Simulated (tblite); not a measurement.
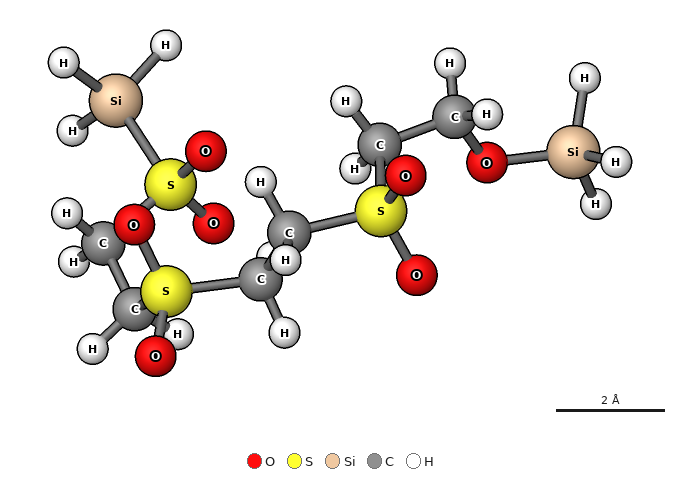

**Figure 1.** The input geometry (ball-and-stick view, seen at a tilt).

# Geometry relaxation, with input and output: C$_{6}$H$_{18}$O$_{7}$S$_{3}$Si$_{2}$ (part 1 of 3)

- system: C$_{6}$H$_{18}$O$_{7}$S$_{3}$Si$_{2}$
- method: GFN2-xTB geometry optimisation, gas phase (tblite 0.8.0)

**The input**
```
{"job": {"xc": "GFN2-xTB", "basis": "xTB", "kind": "relax"}, "charge": 0, "multiplicity": 1}
O     -1.545400    -0.413600     0.695100
S     -2.710600     0.123300    -0.021000
O     -2.552300     1.315900    -0.810200
Si    -4.239300     0.507800     1.447300
C     -3.346900    -1.142500    -1.083200
C     -2.409400    -1.447700    -2.245700
S     -1.000300    -2.447100    -1.782600
O     -1.306200    -3.082700    -0.510100
O     -0.659400    -3.271300    -2.927400
C      0.335100    -1.296400    -1.551200
C      1.360600    -1.848900    -0.592200
S      2.605000    -0.648300    -0.189300
O      3.634800    -1.338200     0.568600
O      2.941800     0.062000    -1.415300
C      1.781300     0.476600     0.940800
C      2.737000     1.539200     1.453200
O      2.727900     2.636100     0.531500
Si     3.847900     3.841000     0.717800
H     -5.504500     0.926400     0.792500
H     -3.838300     1.557300     2.440500
H     -4.570000    -0.737500     2.214800
H     -4.285000    -0.745200    -1.496900
H     -3.569900    -2.018600    -0.479400
H     -2.038200    -0.557300    -2.746800
H     -2.947700    -2.033300    -2.985400
H      0.766800    -1.116200    -2.537600
H     -0.067900    -0.342200    -1.213300
H      1.876700    -2.707500    -1.026700
H      0.925200    -2.171700     0.355500
H      0.933500     0.908900     0.425600
H      1.445500    -0.148900     1.773200
H      2.372600     1.902400     2.413000
H      3.752300     1.141500     1.575000
H      5.217800     3.273600     0.639500
H      3.650700     4.885800    -0.326600
H      3.668300     4.453600     2.057700
```

The first line tells a small driver script what to run in tblite; the rest is the geometry in Å.

Run as:
```bash
OMP_NUM_THREADS=1 python <driver script> task.json out
```

**What the program printed**
```
step      E/eV     max force
  0   -1732.98034    2.245
  1   -1733.21746    1.270
  2   -1733.32708    0.658
  3   -1733.39371    0.449
  4   -1733.42788    0.420
  5   -1733.45917    0.300
  6   -1733.47618    0.249
  7   -1733.49099    0.226
  8   -1733.50226    0.256
  9   -1733.51239    0.254
 10   -1733.52279    0.194
 11   -1733.53310    0.201
 12   -1733.54227    0.196
 13   -1733.55023    0.195
 14   -1733.55707    0.164
 15   -1733.56345    0.193
 16   -1733.57017    0.230
 17   -1733.57608    0.164
 18   -1733.58107    0.133
 19   -1733.58535    0.125
 20   -1733.58889    0.180
 21   -1733.59244    0.201
 22   -1733.59657    0.160
 23   -1733.60102    0.179
 24   -1733.60501    0.160
 25   -1733.60800    0.105
 26   -1733.61005    0.099
 27   -1733.61150    0.078
 28   -1733.61266    0.073
 29   -1733.61378    0.065
 30   -1733.61500    0.087
 31   -1733.61626    0.080
 32   -1733.61736    0.060
 33   -1733.61822    0.052
 34   -1733.61894    0.063
 35   -1733.61971    0.067
 36   -1733.62063    0.075
 37   -1733.62174    0.065
 38   -1733.62303    0.070
 39   -1733.62444    0.082
 40   -1733.62586    0.080
 41   -1733.62716    0.067
 42   -1733.62834    0.067
 43   -1733.62946    0.079
 44   -1733.63062    0.077
 45   -1733.63186    0.076
 46   -1733.63320    0.076
 47   -1733.63462    0.115
 48   -1733.63604    0.112
 49   -1733.63741    0.069
 50   -1733.63880    0.067
 51   -1733.64032    0.084
 52   -1733.64207    0.121
 53   -1733.64411    0.108
 54   -1733.64642    0.099
 55   -1733.64888    0.094
 56   -1733.65145    0.134
 57   -1733.65419    0.153
 58   -1733.65704    0.110
 59   -1733.65981    0.103
 60   -1733.66241    0.100
 61   -1733.66506    0.115
 62   -1733.66803    0.113
 63   -1733.67138    0.114
 64   -1733.67518    0.140
 65   -1733.67955    0.139
 66   -1733.68375    0.228
 67   -1733.68589    0.222
 68   -1733.69186    0.108
 69   -1733.69564    0.084
 70   -1733.69911    0.086
 71   -1733.70141    0.099
 72   -1733.70418    0.090
 73   -1733.70702    0.096
 74   -1733.70918    0.071
 75   -1733.71038    0.076
 76   -1733.71171    0.066
 77   -1733.71293    0.070
 78   -1733.71430    0.075
 79   -1733.71577    0.069
 80   -1733.71720    0.080
 81   -1733.71860    0.087
 82   -1733.72010    0.090
 83   -1733.72195    0.087
 84   -1733.72418    0.096
 85   -1733.72644    0.093
 86   -1733.72874    0.097
 87   -1733.73120    0.099
 88   -1733.73379    0.086
 89   -1733.73634    0.095
 90   -1733.73875    0.090
 91   -1733.74122    0.108
 92   -1733.74397    0.105
 93   -1733.74756    0.124
 94   -1733.75059    0.115
 95   -1733.75401    0.107
 96   -1733.75781    0.112
 97   -1733.76212    0.103
 98   -1733.76656    0.135
 99   -1733.77088    0.121
100   -1733.77476    0.126
101   -1733.77749    0.165
102   -1733.78086    0.147
103   -1733.78395    0.098
104   -1733.78828    0.079
105   -1733.79036    0.083
106   -1733.79416    0.110
107   -1733.79718    0.123
108   -1733.80028    0.108
109   -1733.80264    0.108
110   -1733.80461    0.084
111   -1733.80625    0.065
112   -1733.80773    0.061
113   -1733.80875    0.053
114   -1733.80990    0.057
115   -1733.81063    0.044
116   -1733.81131    0.041
117   -1733.81211    0.045
118   -1733.81301    0.049
119   -1733.81376    0.046
120   -1733.81435    0.041
121   -1733.81494    0.040
122   -1733.81494    0.040
123   -1733.81521    0.037
124   -1733.81572    0.029
125   -1733.81589    0.031
126   -1733.81624    0.030
127   -1733.81641    0.027
128   -1733.81661    0.027
129   -1733.81684    0.033
130   -1733.81712    0.032
131   -1733.81737    0.035
132   -1733.81763    0.034
133   -1733.81793    0.039
134   -1733.81835    0.040
135   -1733.81887    0.055
136   -1733.81943    0.057
137   -1733.81998    0.050
138   -1733.82054    0.053
139   -1733.82112    0.041
140   -1733.82171    0.058
141   -1733.82226    0.058
142   -1733.82278    0.056
143   -1733.82328    0.048
144   -1733.82379    0.039
145   -1733.82432    0.043
146   -1733.82482    0.045
147   -1733.82526    0.038
148   -1733.82565    0.040
149   -1733.82609    0.046
150   -1733.82661    0.048
151   -1733.82716    0.049
152   -1733.82768    0.049
153   -1733.82824    0.052
154   -1733.82893    0.059
155   -1733.82978    0.066
156   -1733.83065    0.058
157   -1733.83141    0.050
158   -1733.83208    0.051
159   -1733.83273    0.042
160   -1733.83335    0.046
161   -1733.83387    0.039
162   -1733.83432    0.054
163   -1733.83480    0.054
164   -1733.83531    0.044
165   -1733.83577    0.036
166   -1733.83614    0.043
167   -1733.83649    0.044
168   -1733.83689    0.039
169   -1733.83734    0.042
170   -1733.83779    0.042
171   -1733.83824    0.041
172   -1733.83871    0.045
173   -1733.83922    0.055
174   -1733.83977    0.049
175   -1733.84033    0.037
176   -1733.84068    0.031
177   -1733.84098    0.038
178   -1733.84134    0.041
179   -1733.84175    0.040
180   -1733.84223    0.040
181   -1733.84271    0.041
182   -1733.84316    0.040
183   -1733.84356    0.050
184   -1733.84397    0.054
185   -1733.84443    0.041
186   -1733.84492    0.036
187   -1733.84538    0.043
188   -1733.84580    0.044
189   -1733.84622    0.038
190   -1733.84666    0.037
191   -1733.84712    0.039
192   -1733.84760    0.045
193   -1733.84806    0.049
194   -1733.84844    0.046
195   -1733.84875    0.044
196   -1733.84908    0.035
197   -1733.84954    0.038
198   -1733.84983    0.037
199   -1733.85022    0.033
200   -1733.85053    0.035
201   -1733.85087    0.035
202   -1733.85126    0.037
203   -1733.85168    0.041
204   -1733.85210    0.041
205   -1733.85250    0.048
206   -1733.85290    0.039
207   -1733.85326    0.046
208   -1733.85356    0.032
209   -1733.85382    0.035
210   -1733.85406    0.033
211   -1733.85427    0.028
212   -1733.85447    0.026
213   -1733.85465    0.031
214   -1733.85483    0.034
215   -1733.85500    0.029
216   -1733.85515    0.022
217   -1733.85531    0.024
218   -1733.85549    0.030
219   -1733.85572    0.035
220   -1733.85599    0.041
221   -1733.85630    0.037
222   -1733.85667    0.036
223   -1733.85710    0.041
224   -1733.85756    0.040
225   -1733.85803    0.045
226   -1733.85853    0.042
227   -1733.85904    0.045
228   -1733.85941    0.048
229   -1733.85980    0.056
230   -1733.86012    0.043
231   -1733.86079    0.033
232   -1733.86111    0.037
233   -1733.86170    0.047
234   -1733.86212    0.046
235   -1733.86277    0.050
236   -1733.86352    0.059
237   -1733.86403    0.042
238   -1733.86468    0.057
239   -1733.86517    0.047
240   -1733.86622    0.034
241   -1733.86670    0.037
242   -1733.86742    0.040
243   -1733.86786    0.037
244   -1733.86843    0.038
245   -1733.86903    0.037
246   -1733.86969    0.045
247   -1733.87026    0.048
248   -1733.87076    0.054
249   -1733.87128    0.039
250   -1733.87185    0.038
251   -1733.87223    0.038
252   -1733.87266    0.042
253   -1733.87301    0.036
254   -1733.87337    0.035
255   -1733.87373    0.046
256   -1733.87407    0.035
257   -1733.87437    0.034
258   -1733.87466    0.037
259   -1733.87501    0.039
260   -1733.87563    0.052
261   -1733.87622    0.047
262   -1733.87686    0.038
263   -1733.87740    0.038
264   -1733.87791    0.046
265   -1733.87841    0.046
266   -1733.87895    0.054
267   -1733.87957    0.039
268   -1733.88015    0.040
269   -1733.88059    0.043
270   -1733.88124    0.047
271   -1733.88175    0.043
272   -1733.88218    0.041
273   -1733.88257    0.038
274   -1733.88302    0.041
275   -1733.88350    0.039
276   -1733.88385    0.045
277   -1733.88408    0.057
278   -1733.88440    0.030
279   -1733.88471    0.029
280   -1733.88493    0.025
281   -1733.88514    0.031
282   -1733.88535    0.030
283   -1733.88564    0.029
284   -1733.88597    0.031
285   -1733.88629    0.036
286   -1733.88662    0.030
287   -1733.88696    0.030
288   -1733.88730    0.036
289   -1733.88764    0.045
290   -1733.88796    0.045
291   -1733.88823    0.035
292   -1733.88849    0.025
293   -1733.88876    0.029
294   -1733.88897    0.032
295   -1733.88923    0.025
296   -1733.88942    0.022
297   -1733.88959    0.023
298   -1733.88974    0.025
299   -1733.88992    0.024
300   -1733.89012    0.029
301   -1733.89034    0.028
302   -1733.89057    0.027
303   -1733.89083    0.030
304   -1733.89112    0.033
305   -1733.89137    0.033
306   -1733.89158    0.039
307   -1733.89181    0.031
308   -1733.89214    0.027
309   -1733.89240    0.031
310   -1733.89274    0.032
311   -1733.89308    0.038
312   -1733.89349    0.042
313   -1733.89389    0.042
314   -1733.89421    0.034
315   -1733.89448    0.035
316   -1733.89479    0.045
317   -1733.89518    0.033
318   -1733.89553    0.048
319   -1733.89588    0.039
320   -1733.89615    0.037
321   -1733.89656    0.032
322   -1733.89685    0.033
323   -1733.89740    0.039
324   -1733.89777    0.030
325   -1733.89809    0.028
326   -1733.89833    0.030
327   -1733.89854    0.031
328   -1733.89873    0.024
329   -1733.89889    0.023
330   -1733.89906    0.019
331   -1733.89918    0.019
332   -1733.89931    0.023
333   -1733.89940    0.023
334   -1733.89949    0.021
335   -1733.89957    0.016
336   -1733.89966    0.017
337   -1733.89977    0.020
338   -1733.89990    0.023
339   -1733.90005    0.023
340   -1733.90021    0.025
341   -1733.90035    0.028
342   -1733.90050    0.030
343   -1733.90065    0.022
344   -1733.90081    0.023
345   -1733.90096    0.022
346   -1733.90112    0.026
347   -1733.90133    0.033
348   -1733.90159    0.033
349   -1733.90184    0.027
350   -1733.90203    0.026
351   -1733.90218    0.023
352   -1733.90234    0.040
353   -1733.90256    0.030
354   -1733.90284    0.024
355   -1733.90304    0.022
356   -1733.90322    0.026
357   -1733.90342    0.026
358   -1733.90361    0.032
359   -1733.90379    0.027
360   -1733.90395    0.024
361   -1733.90412    0.020
362   -1733.90428    0.027
363   -1733.90444    0.031
364   -1733.90462    0.026
365   -1733.90481    0.026
366   -1733.90501    0.029
367   -1733.90520    0.032
368   -1733.90540    0.026
369   -1733.90561    0.022
370   -1733.90580    0.022
371   -1733.90595    0.025
372   -1733.90612    0.027
373   -1733.90627    0.022
374   -1733.90639    0.020
375   -1733.90649    0.021
376   -1733.90658    0.021
377   -1733.90667    0.020
378   -1733.90677    0.019
379   -1733.90685    0.019
380   -1733.90693    0.017
381   -1733.90700    0.016
382   -1733.90707    0.015
383   -1733.90715    0.019
384   -1733.90722    0.014
385   -1733.90729    0.018
386   -1733.90737    0.016
387   -1733.90746    0.021
388   -1733.90755    0.019
389   -1733.90764    0.019
390   -1733.90772    0.021
391   -1733.90781    0.022
392   -1733.90789    0.021
393   -1733.90795    0.013
394   -1733.90801    0.014
395   -1733.90805    0.017
396   -1733.90810    0.022
397   -1733.90815    0.017
398   -1733.90820    0.014
399   -1733.90824    0.012
400   -1733.90828    0.013
401   -1733.90831    0.010
402   -1733.90833    0.011
403   -1733.90836    0.010
404   -1733.90837    0.011
405   -1733.90839    0.009
406   -1733.90840    0.010
407   -1733.90842    0.010
408   -1733.90843    0.012
409   -1733.90844    0.008
410   -1733.90845    0.008
411   -1733.90847    0.010
412   -1733.90849    0.016
413   -1733.90851    0.014
414   -1733.90853    0.007
415   -1733.90855    0.006
416   -1733.90856    0.013
417   -1733.90859    0.018
418   -1733.90861    0.014
419   -1733.90865    0.012
420   -1733.90868    0.012
421   -1733.90872    0.020
422   -1733.90876    0.020
423   -1733.90879    0.009
424   -1733.90881    0.008
425   -1733.90884    0.018
426   -1733.90888    0.025
427   -1733.90891    0.019
428   -1733.90893    0.006
429   -1733.90895    0.008
430   -1733.90896    0.012
431   -1733.90897    0.014
432   -1733.90899    0.009
433   -1733.90900    0.006
434   -1733.90900    0.007
435   -1733.90901    0.010
436   -1733.90902    0.008
437   -1733.90903    0.004
```

The GFN2-xTB geometry optimisation behind this (36 atoms in its input) took 33 s (wall time) on one thread of Intel Xeon Platinum 8375C. The host was shared with other jobs, which can slow a run.
